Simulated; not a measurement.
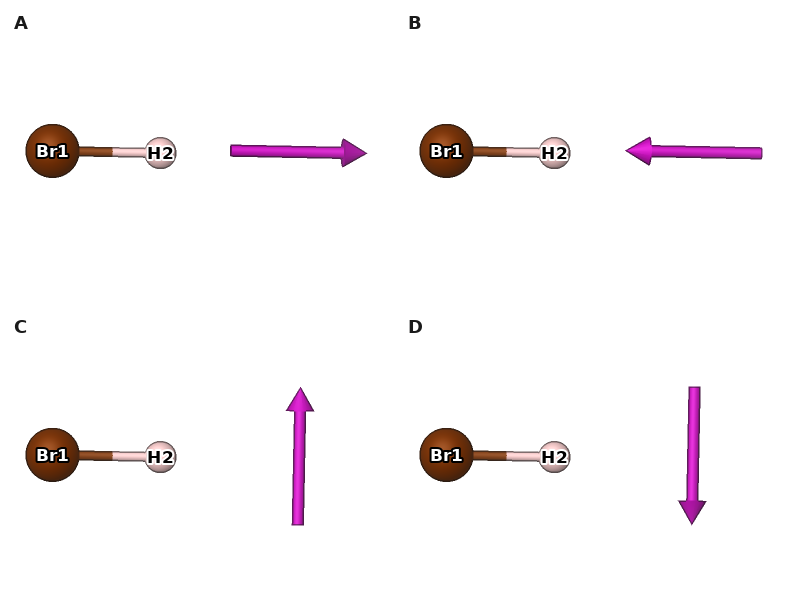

The same molecule four times, each with an arrow. Computed geometry: PBE0-D4/def2-TZVP optimisation. Properties computed with RKS PBE0-D4/def2-TZVP.

Question: Which arrow points along the dipole moment, from the negative to the positive end?

Answer: A. The dipole moment is 0.95 D; it points from the side of Br1 to the side of H2 (the outermost atoms at the two ends).

Run time: the PBE0-D4/def2-TZVP vibrational analysis behind this (2 atoms in its input) took 2.3 s of wall time on 4 threads of Arm Neoverse V1. The host was shared with other jobs. The program was a development build.
